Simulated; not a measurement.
## Electronic structure of C$_{2}$H$_{4}$AlN in real space

Input file:

```
crystal:
  periodic: [false, false, false]
  atoms:
    - {symbol: N, position_ang: [-0.090063, 2.199260, -0.380645]}
    - {symbol: C, position_ang: [0.207532, 1.208559, 0.126536]}
    - {symbol: C, position_ang: [0.535130, -0.056695, 0.726874]}
    - {symbol: Al, position_ang: [-0.583063, -1.565264, 0.086415]}
    - {symbol: H, position_ang: [0.433067, 0.008771, 1.816173]}
    - {symbol: H, position_ang: [1.585960, -0.301162, 0.533946]}
    - {symbol: H, position_ang: [-1.716025, -1.334205, -0.986642]}
    - {symbol: H, position_ang: [-0.254303, -2.977780, 0.722112]}
basis:
  gaussian: {orbitals: def2-TZVPP}
hamiltonian: {xc: pbe0, dispersion: d4}
output: {orbitals: {seedname: orbitals}}
```

Run with:

```sh
dft run in.yaml --threads 2 --pin off --events-out ev --progress --plain --max-ram 4352MiB
```

Geometry: PBE0-D4/def2-TZVP.

Computed with an electronic-structure code, RKS PBE0-D4/def2-TZVPP.

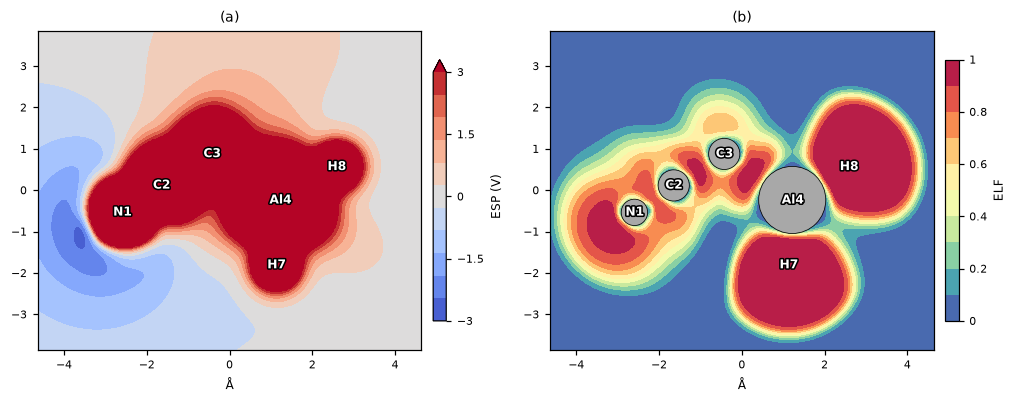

Figure 1. (a) molecular electrostatic potential; (b) electron localisation function on the plane of atoms C2, C3 and Al4. Grey discs cover the atomic cores in the ELF map.

Question: Interpret the plot.

Answer:
- Atoms in the plane: N, C, Al and H.
- C–N (1.15 Å): the ELF peaks at about 0.85 between the atoms (a multiple bond).
- C–C (1.44 Å): the ELF peaks at about 0.95 between the atoms: a covalent bond.
- C–Al (1.98 Å): the ELF peaks at about 0.95 between the atoms, as expected for a shared but strongly polarised pair.
- Al–H (1.58 Å): the ELF climbs to about 1 towards the hydrogen.
- The ELF also peaks beside N1, away from the bonds: lone-pair regions.
- In this plane, outside the dense part of the molecule, the potential is most negative (−2.7 V) near N1.

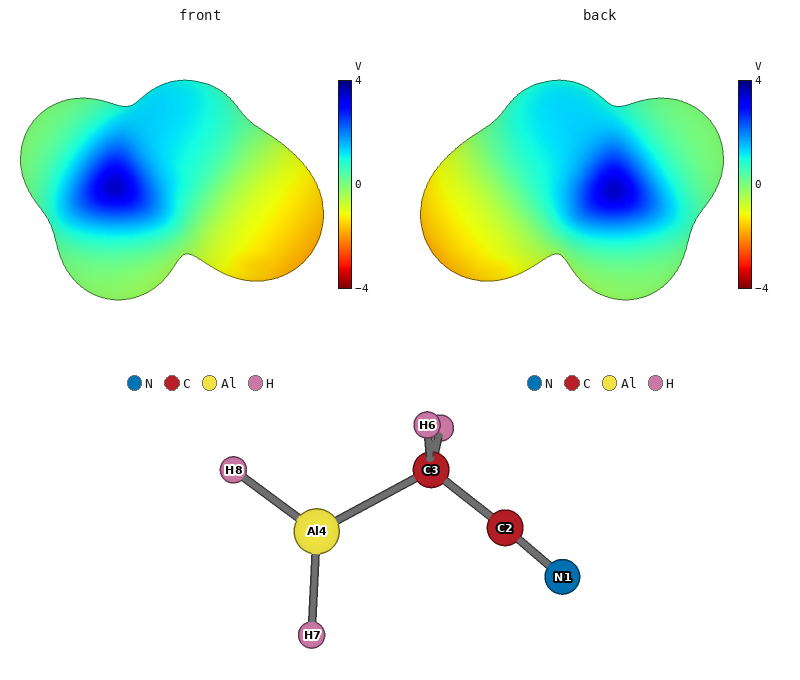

Figure 2. The electrostatic potential painted on the density surface at 0.001 e/bohr³, seen from the front and from behind; red is negative and blue positive. The bare structure is drawn below in the same view.

Question: Describe the electrostatic potential map.

Answer: The most negative region (about −1.8 V, or −42 kcal/mol for a unit charge) lies over N1, the most positive (about +3.3 V, or +76 kcal/mol for a unit charge) over Al4. N1 is a likely acceptor of a hydrogen bond.

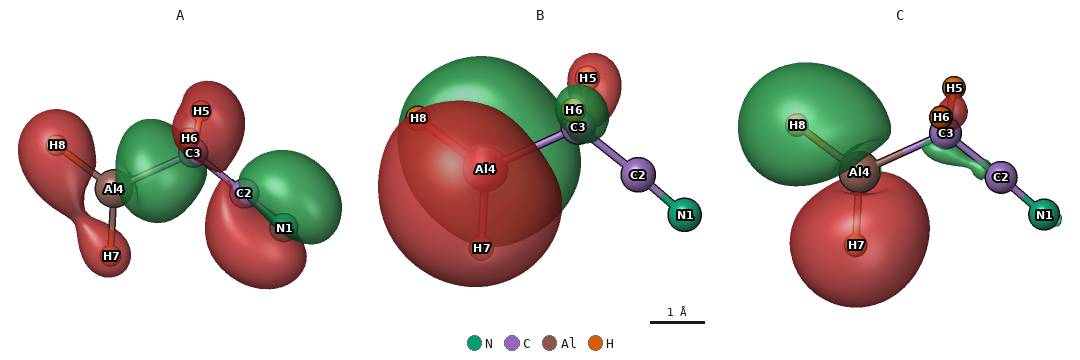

Figure 3. Three frontier orbitals at ±0.08 Å⁻³ᐟ² (green and red are the two phases), in no order.

Question: Order the three orbitals by energy and name them.

Answer: C is the HOMO−1 (−9.05 eV). By Hirshfeld shares it lies mainly on Al4 (about 35 %), H7 (about 35 %) and H8 (about 25 %). A is the HOMO (−8.29 eV). It lies mainly on N1 (about 35 %), C3 (about 25 %), C2 (about 15 %) and Al4 (about 15 %). B is the LUMO (−1.97 eV). Its weight (Hirshfeld) is mainly on Al4 (about 80 %).

Question: What is the HOMO–LUMO gap?

Answer: 6.32 eV between the orbital energies.

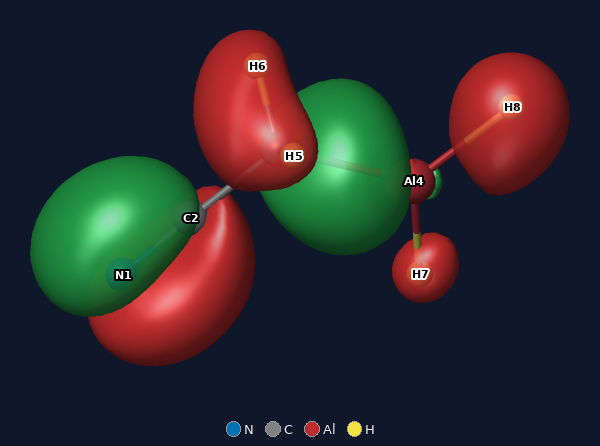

Figure 4. One frontier orbital at ±0.1 Å⁻³ᐟ² (green and red are the two phases), seen at an oblique angle.

Question: Which orbital is it: HOMO or LUMO?

Answer: The HOMO, at −8.29 eV. It lies mainly on N1 (about 35 %), C3 (about 25 %), C2 (about 15 %) and Al4 (about 15 %).

Timing: the PBE0-D4/def2-TZVPP run behind this (8 atoms in its input) took 2.7 s of wall time on 2 threads of Arm Neoverse V1. The host was shared, so the time is rough. The program was a development build.
